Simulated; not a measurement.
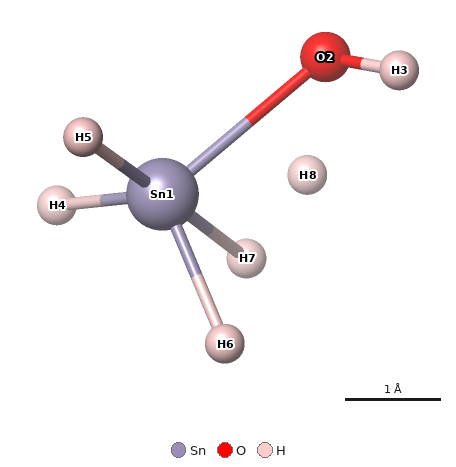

Figure 1. The starting structure (ball-and-stick view, seen at an oblique angle; atoms are numbered from 1 in the order of the input). Sticks mark near contacts. Bond lengths as drawn: H–O 1.01 Å, H–Sn 1.74 to 2.04 Å and O–Sn 2.31 Å.

SnH$_{6}$O: geometry relaxation

System: SnH$_{6}$O.
Method: RKS LDA/def2-mTZVP.

The input holds or restrains some coordinates. It belongs to a series of runs on one base structure; here: pulled along the bonds that form and break, towards end A. Figures and captions count atoms from 1; the log counts them from 0 in places.

### Output
```
The last accepted step is kept in [file] (removed where the run ends without a failure and the disk answers)
Engine: dft, x86_64-unknown-linux-gnu
Functional definition: SPW92
  exchange = slater_x
  correlation = pw_c
793 factors; their error is unknown
mean field evaluation 1: about -7940.7990 eV, gradient 6.5e1 eV
mean field evaluation 2: about -7831.1761 eV, gradient 1.9e2 eV
mean field evaluation 4: about -7947.2170 eV, gradient 1.8e1 eV
mean field evaluation 8: about -7948.2326 eV, gradient 1.9e-1 eV
mean field evaluation 16: about -7948.2206 eV, gradient 3.3e-4 eV
mean field -7948.22057906 eV, -292.0917187829 hartree, gradient 1.8e-5 eV, S^2 0.000000; 0 other end points of the search recorded, 0 dependent functions left out
the calculation of the forces begins
reference -7948.22062534 eV, -292.0917204839 hartree; 18, 18 occupied and 60, 60 virtual orbitals, 793 factors
relax step   1: F+E_penalty+E_count = -7948.22057906 eV  Δ(F+E_penalty+E_count) = +0.000e0 eV  max|allowed force component| = 3.050e0 eV/Å  E_restraint = 22.09302214 eV  max|allowed force component, restraints' pulls added| = 2.343e1 eV/Å  Δτ_max = 0.0000 Å  (28 SCF iters, accepted)
  distance Sn 0 - H 6 = 2.0400 Å
  distance H 7 - O 1 = 1.6185 Å
  distance Sn 0 - O 1 = 2.3100 Å
  distance H 7 - H 6 = 1.0964 Å
these checks for a lower state are left out or cut short: starts, cluster_reference, orbital_swaps, neighbouring_geometries, increment
793 factors; their error is unknown
mean field -7948.88705814 eV, -292.1162114376 hartree, gradient 2.3e-5 eV, S^2 0.000000; 0 other end points of the search recorded, 0 dependent functions left out
[... from here on the field's lines of each further geometry are left out, up to the last ...]
relax step   2: F+E_penalty+E_count = -7948.88705814 eV  Δ(F+E_penalty+E_count) = -6.665e-1 eV  max|allowed force component| = 2.348e0 eV/Å  E_restraint = 9.21850474 eV  max|allowed force component, restraints' pulls added| = 1.334e1 eV/Å  Δτ_max = 0.1949 Å  (32 SCF iters, accepted)
relax step   3: F+E_penalty+E_count = -7949.19040998 eV  Δ(F+E_penalty+E_count) = -3.034e-1 eV  max|allowed force component| = 3.469e0 eV/Å  E_restraint = 1.94548663 eV  max|allowed force component, restraints' pulls added| = 7.365e0 eV/Å  Δτ_max = 0.1943 Å  (33 SCF iters, accepted)
relax step   4: F+E_penalty+E_count = -7949.65434131 eV  Δ(F+E_penalty+E_count) = -4.639e-1 eV  max|allowed force component| = 1.639e0 eV/Å  E_restraint = 0.26295844 eV  max|allowed force component, restraints' pulls added| = 2.687e0 eV/Å  Δτ_max = 0.1948 Å  (28 SCF iters, accepted)
relax step   5: F+E_penalty+E_count = -7949.91160644 eV  Δ(F+E_penalty+E_count) = -2.573e-1 eV  max|allowed force component| = 1.321e0 eV/Å  E_restraint = 0.06473783 eV  max|allowed force component, restraints' pulls added| = 8.529e-1 eV/Å  Δτ_max = 0.1929 Å  (27 SCF iters, accepted)
relax step   6: F+E_penalty+E_count = -7949.84109051 eV  Δ(F+E_penalty+E_count) = +7.052e-2 eV  max|allowed force component| = 1.673e0 eV/Å  E_restraint = 0.04941851 eV  max|allowed force component, restraints' pulls added| = 9.469e-1 eV/Å  Δτ_max = 0.1603 Å  (27 SCF iters, rejected (line search))
relax step   7: F+E_penalty+E_count = -7949.93273566 eV  Δ(F+E_penalty+E_count) = -2.113e-2 eV  max|allowed force component| = 1.295e0 eV/Å  E_restraint = 0.06078848 eV  max|allowed force component, restraints' pulls added| = 3.611e-1 eV/Å  Δτ_max = 0.0801 Å  (26 SCF iters, accepted)
relax step   8: F+E_penalty+E_count = -7949.93909496 eV  Δ(F+E_penalty+E_count) = -6.359e-3 eV  max|allowed force component| = 1.296e0 eV/Å  E_restraint = 0.06038866 eV  max|allowed force component, restraints' pulls added| = 2.640e-1 eV/Å  Δτ_max = 0.0962 Å  (26 SCF iters, accepted)
relax step   9: F+E_penalty+E_count = -7949.94298625 eV  Δ(F+E_penalty+E_count) = -3.891e-3 eV  max|allowed force component| = 1.301e0 eV/Å  E_restraint = 0.06205366 eV  max|allowed force component, restraints' pulls added| = 3.767e-1 eV/Å  Δτ_max = 0.0754 Å  (26 SCF iters, accepted)
the calculation of the forces begins
reference -7949.94558867 eV, -292.1551117170 hartree; 18, 18 occupied and 60, 60 virtual orbitals, 793 factors
relax step  10: F+E_penalty+E_count = -7949.94554192 eV  Δ(F+E_penalty+E_count) = -2.556e-3 eV  max|allowed force component| = 1.341e0 eV/Å  E_restraint = 0.05968911 eV  max|allowed force component, restraints' pulls added| = 6.070e-2 eV/Å  Δτ_max = 0.1163 Å  (28 SCF iters, accepted)
  distance Sn 0 - H 6 = 2.9441 Å
  distance H 7 - O 1 = 2.2121 Å
  distance Sn 0 - O 1 = 1.9714 Å
  distance H 7 - H 6 = 0.7219 Å
793 factors; their error is unknown
mean field evaluation 96: about -7949.9455 eV, gradient 1.3e-1 eV
```

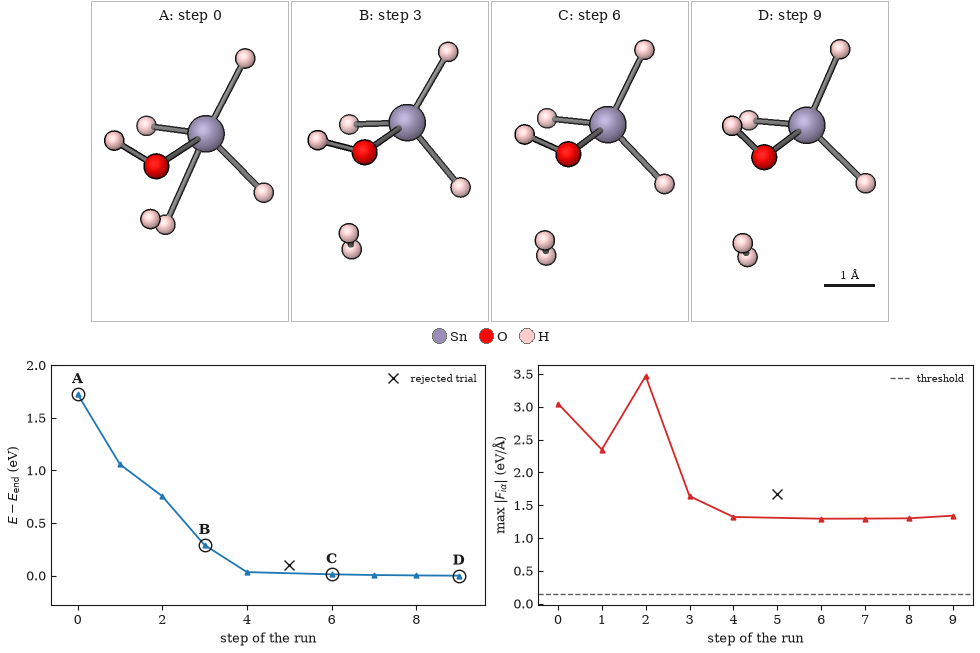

Figure 2. Frames of the restrained relaxation (ball-and-stick view, seen at a tilt) above the curves, on which the letters mark them (the first geometry is step 0 here and step 1 in the log).

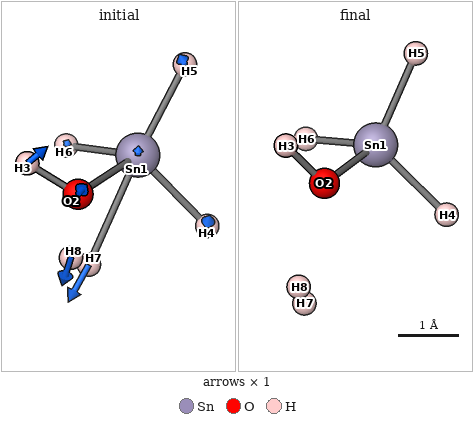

Figure 3. Before (left) and after (right) the restrained relaxation, at one scale (ball-and-stick view, seen at a tilt). The blue arrows give the displacements, at true length. The largest move after the best rigid fit is that of H7, 0.75 Å. By element the largest moves are H 0.75 Å, O 0.35 Å, Sn 0.19 Å. Among the contacts that change: Sn1–H7 2.040 → 2.944 Å, H7–H8 1.096 → 0.722 Å, Sn1–O2 2.310 → 1.971 Å, O2–H3 1.010 → 0.976 Å. New bonds form: H7–H8 (1.10 → 0.72 Å). Among the angles that change: O2–Sn1–H4 109.4° → 103.5°, H4–Sn1–H6 109.5° → 112.8°, Sn1–O2–H3 109.5° → 112.3°. After 9 geometry steps the energy has fallen by 1.725 eV. Largest force component: 3 eV/Å at the start, 1.3 eV/Å at the end. The line search rejected the trial step at point 5 (counted from 0) and went back. (Atoms are counted from 1 in the order of the input.)

```
mean field -7949.94554192 eV, -292.1551099991 hartree, gradient 5.7e-6 eV, S^2 0.000000; 1 other end points of the search recorded, 0 dependent functions left out
the calculation of the forces begins
reference -7949.94558867 eV, -292.1551117170 hartree; 18, 18 occupied and 60, 60 virtual orbitals, 793 factors
Total energy: -7949.94558867 eV, -292.1551117170 hartree
Atom 0 at    -0.133972     0.131013     0.005799 Å, force    -0.052980     0.087544    -0.390563 eV/Å
Atom 1 at    -0.063743     0.071649     1.975046 Å, force     0.039271     0.012251     0.320056 eV/Å
Atom 2 at    -0.951262     0.104385     2.379091 Å, force    -0.029746     0.014524     0.019035 eV/Å
Atom 3 at     1.506392     0.242841    -0.449419 Å, force    -0.017992     0.006167     0.006387 eV/Å
Atom 4 at    -1.030767     1.526252    -0.442355 Å, force    -0.014737     0.004657     0.007456 eV/Å
Atom 5 at    -0.889397    -1.298482    -0.570773 Å, force     0.007355     0.001404    -0.011768 eV/Å
Atom 6 at     1.404041    -2.157275     1.038209 Å, force     0.767398    -1.121152    -1.291304 eV/Å
Atom 7 at     1.125109    -1.747783     1.563201 Å, force    -0.698567     0.994605     1.340702 eV/Å
Dipole moment:    -0.257594     0.020177    -0.193040 e Å
```

### Trajectory as extended XYZ (Å, eV, eV/Å), 10 frames, from step=1 to step=10
```
8
Properties=species:S:1:pos:R:3:forces:R:3 step=1 energy=-7948.22058
Sn    0.0000    0.0000    0.0000   -0.0624   0.0128   0.5825
O     0.0000    0.0000    2.3100   -0.7798  -0.3387  -1.7334
H    -0.9095   -0.2814    2.6471    1.0651   0.2782  -0.5605
H     1.6408    0.0000   -0.5794   -0.3401   0.4176  -0.0590
H    -0.8195    1.4198   -0.5794   -0.0447   0.0501   0.4873
H    -0.8195   -1.4198   -0.5794   -0.0827   0.3598   0.0229
H     1.0647   -1.6168    0.6433   -0.1046   0.1131   3.0500
H     0.8094   -1.2292    1.6366    0.3493  -0.8929  -1.7898
8
Properties=species:S:1:pos:R:3:forces:R:3 step=2 energy=-7948.88706
Sn   -0.0822    0.1238    0.0268    1.2604  -2.3478   1.2220
O    -0.0509    0.0735    2.2554   -0.6904   0.0015  -1.7392
H    -0.9056   -0.2801    2.6437    0.7424   0.3672  -0.7142
H     1.6318    0.0050   -0.5780   -1.0943   0.4126   0.4619
H    -0.8245    1.4281   -0.5773   -0.8464   1.4532  -0.2357
H    -0.8188   -1.4117   -0.5775    0.1816   0.9414   0.3763
H     1.1406   -1.7326    0.7804   -0.2724   0.3797   1.9423
H     0.8760   -1.3333    1.5252    0.7191  -1.2078  -1.3136
8
Properties=species:S:1:pos:R:3:forces:R:3 step=3 energy=-7949.19041
Sn   -0.1552    0.2184    0.0711    1.8925  -3.4685   0.8317
O    -0.1180    0.1654    2.1607   -0.6419  -0.0706  -0.8211
H    -0.8964   -0.2704    2.6230    0.7538   0.4775  -0.9593
H     1.5951    0.0141   -0.5573   -1.3512   0.4991   0.6960
H    -0.8534    1.4774   -0.5918   -1.0967   1.9181  -0.5930
H    -0.8111   -1.3822   -0.5625    0.1493   1.1621   0.5148
H     1.2263   -1.8637    0.8914    0.6828  -1.0748  -1.0832
H     0.9790   -1.4864    1.4642   -0.3886   0.5571   1.4142
8
Properties=species:S:1:pos:R:3:forces:R:3 step=4 energy=-7949.65434
Sn   -0.1734    0.2160    0.0724    1.0074  -1.6386  -0.4326
O    -0.1422    0.2015    2.0697   -0.5037  -0.1587   0.3782
H    -0.8774   -0.2565    2.5700    0.6540   0.4486  -0.9135
H     1.5173    0.0477   -0.5126   -0.7919   0.3885   0.5041
H    -0.8952    1.5490   -0.6070   -0.4411   0.7018  -0.0513
H    -0.8116   -1.3182   -0.5331   -0.0992   0.5673   0.2854
H     1.3226   -2.0085    0.9792    0.8056  -1.2590  -1.1222
H     1.0263   -1.5584    1.4602   -0.6312   0.9500   1.3518
8
Properties=species:S:1:pos:R:3:forces:R:3 step=5 energy=-7949.91161
Sn   -0.1516    0.1532   -0.0300   -0.1583  -0.0016  -0.2910
O    -0.0756    0.1996    1.9378   -0.5590  -0.2913   0.8151
H    -0.8424   -0.2342    2.3956    0.5451   0.3587  -0.4632
H     1.5068    0.2166   -0.4212   -0.0026  -0.0703  -0.0981
H    -0.9497    1.5827   -0.5425   -0.0643  -0.0068  -0.0139
H    -0.9988   -1.2744   -0.5171    0.1450   0.1571  -0.0015
H     1.3811   -2.1036    1.0892    0.8064  -1.2766  -1.2688
H     1.0966   -1.6673    1.5870   -0.7123   1.1308   1.3214
8
Properties=species:S:1:pos:R:3:forces:R:3 step=6 energy=-7949.84109 accepted=F
Sn   -0.1669    0.1442    0.0185    0.2777   0.3190  -0.8588
O    -0.0452    0.1745    1.9834    0.5863   0.3422  -0.1962
H    -0.8729   -0.2286    2.2383   -0.9469  -0.4614   0.9294
H     1.4650    0.1709   -0.4609    0.0764  -0.0269  -0.0854
H    -0.9526    1.5861   -0.4776   -0.0846   0.0087   0.0247
H    -1.0059   -1.2412   -0.5617    0.0159   0.0099   0.1401
H     1.3103   -2.1381    1.1488    0.3401  -1.6731  -1.3099
H     1.2345   -1.5952    1.6099   -0.2648   1.4816   1.3561
8
Properties=species:S:1:pos:R:3:forces:R:3 step=7 energy=-7949.93274
Sn   -0.1349    0.1539   -0.0097   -0.0921   0.2051  -0.2838
O    -0.0640    0.1765    1.9615   -0.3550  -0.1373   0.5350
H    -0.8898   -0.1750    2.3696    0.3611   0.1815  -0.1989
H     1.5015    0.2081   -0.4617    0.0873  -0.0078  -0.0390
H    -0.9758    1.5618   -0.5080   -0.0412   0.0347  -0.0096
H    -0.9434   -1.2609   -0.5109   -0.0496  -0.1254  -0.0674
H     1.3671   -2.1289    1.0861    0.7305  -1.2948  -1.2006
H     1.1057   -1.6629    1.5718   -0.6410   1.1441   1.2643
8
Properties=species:S:1:pos:R:3:forces:R:3 step=8 energy=-7949.93909
Sn   -0.1364    0.1480   -0.0038   -0.0672   0.1181  -0.3822
O    -0.0559    0.1393    1.9661   -0.2662  -0.0451   0.4706
H    -0.9234   -0.0849    2.3700    0.2640   0.0879  -0.1158
H     1.5044    0.2145   -0.4606    0.0037   0.0004  -0.0103
H    -0.9938    1.5565   -0.4847   -0.0190  -0.0004   0.0054
H    -0.9332   -1.2745   -0.5364    0.0053  -0.0136  -0.0181
H     1.3739   -2.1398    1.0706    0.6896  -1.2497  -1.2456
H     1.1308   -1.6865    1.5776   -0.6101   1.1023   1.2960
8
Properties=species:S:1:pos:R:3:forces:R:3 step=9 energy=-7949.94299
Sn   -0.1322    0.1457   -0.0021   -0.0790   0.0771  -0.4174
O    -0.0465    0.1145    1.9672   -0.3826  -0.0375   0.5128
H    -0.9367   -0.0107    2.3708    0.3767   0.0733  -0.1533
H     1.5070    0.2279   -0.4697   -0.0243   0.0134   0.0088
H    -1.0203    1.5454   -0.4606    0.0095  -0.0157   0.0084
H    -0.9115   -1.2822   -0.5586    0.0217   0.0234   0.0060
H     1.3872   -2.1415    1.0619    0.7303  -1.1327  -1.2660
H     1.1194   -1.7264    1.5899   -0.6524   0.9986   1.3006
8
Properties=species:S:1:pos:R:3:forces:R:3 step=10 energy=-7949.94554
Sn   -0.1340    0.1310    0.0058   -0.0530   0.0875  -0.3906
O    -0.0637    0.0716    1.9750    0.0393   0.0123   0.3201
H    -0.9513    0.1044    2.3791   -0.0297   0.0145   0.0190
H     1.5064    0.2428   -0.4494   -0.0180   0.0062   0.0064
H    -1.0308    1.5263   -0.4424   -0.0147   0.0047   0.0075
H    -0.8894   -1.2985   -0.5708    0.0074   0.0014  -0.0118
H     1.4040   -2.1573    1.0382    0.7674  -1.1212  -1.2913
H     1.1251   -1.7478    1.5632   -0.6986   0.9946   1.3407
```

The run was set up as follows.

### The input
```yaml
crystal:
  periodic: [false, false, false]
  atoms:
    - { symbol: Sn, position_ang: [0.0, 0.0, 0.0] }
    - { symbol: O, position_ang: [0.0, 0.0, 2.31] }
    - { symbol: H, position_ang: [-0.9095, -0.2814, 2.6471] }
    - { symbol: H, position_ang: [1.6408, 0.0, -0.5794] }
    - { symbol: H, position_ang: [-0.8195, 1.4198, -0.5794] }
    - { symbol: H, position_ang: [-0.8195, -1.4198, -0.5794] }
    - { symbol: H, position_ang: [1.0647, -1.6168, 0.6433] }
    - { symbol: H, position_ang: [0.8094, -1.2292, 1.6366] }
basis:
  gaussian: { orbitals: def2-mTZVP }
hamiltonian:
  xc: lda
relax:
  f_tol: 0.15
  max_steps: 25
  restrain:
    - { distance: [0, 6], at: 2.94, k: 30.0 }
    - { distance: [7, 1], at: 2.21, k: 30.0 }
    - { distance: [0, 1], at: 1.96, k: 30.0 }
    - { distance: [7, 6], at: 0.66, k: 30.0 }
```

Launch command:
```bash
dft run input.yaml --threads 1 --pin off --max-ram 2048MiB --backend cpu --events-out ev --progress --plain --runs-dir out
```

### Key numbers

| quantity | value |
| --- | --- |
| outcome | converged under the restraints of the input |
| total energy | −7949.9456 eV |
| mean-field energy | −7949.9456 eV |
| largest force (length of the vector) at the end, held atoms and coordinates included | 1.874 eV/Å |
| hardware | 1 thread of AMD EPYC (Zen 3), 192 GiB of memory available, shared host |
| wall time | 12 s |
| peak memory | 0.15 GiB |
